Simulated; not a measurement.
```xyz
9
charge 0, multiplicity 1
C    -0.6698   -1.5901    0.1202
C    -0.1074   -0.3709    0.1195
Si    0.9781    0.1262    1.5397
Al    0.1232    1.3251   -0.7985
H     1.2892    1.4497   -1.8710
H    -0.9334    2.4788   -0.5216
H     1.2270    1.5547    0.8491
H    -0.5160   -2.3119    0.9269
H    -1.3174   -1.9435   -0.6831
```

What structure does this define?

It has 9 atoms: 2 carbon, 5 hydrogen, 1 aluminium and 1 silicon (C2H5AlSi). This geometry has Cs symmetry. Coordination, clear cases only: 1 C trigonal planar.

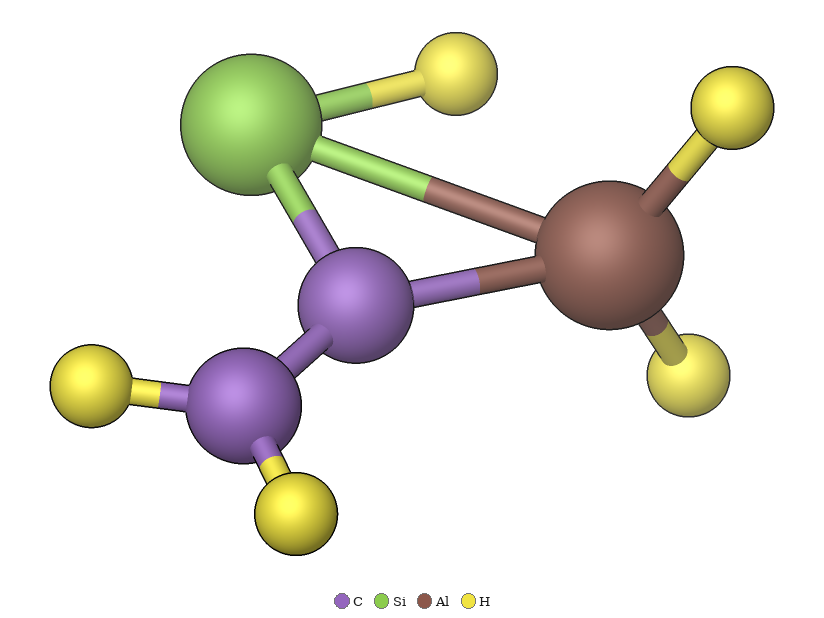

The picture comes from a calculation with the program.

Timing: the wB97M-V/def2-TZVPP run behind this (9 atoms in its input) took 13 s of wall time on 2 threads of Arm Neoverse V1. The host was shared, and the program was a development build.
